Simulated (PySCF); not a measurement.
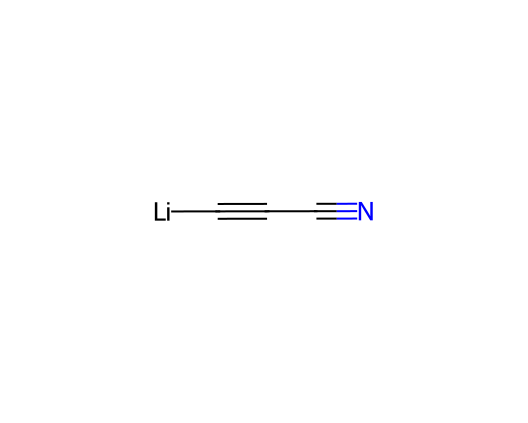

Source: calculation with PySCF.

Skeletal drawing of a molecule.

Write the SMILES.

[Li][C]#CC#N

Give the formula, hydrogens included.

C3LiN.

An optimisation with PBE0-D3(BJ)/def2-SVP gave a structure of which point group?

C∞v.

The PBE0-D3(BJ)/def2-SVP geometry optimisation behind this (5 atoms in its input) took 6.5 s (wall time) on one thread of Arm Neoverse V2, with a peak memory of 0.29 GiB. The host was shared with other jobs, which can slow a run.
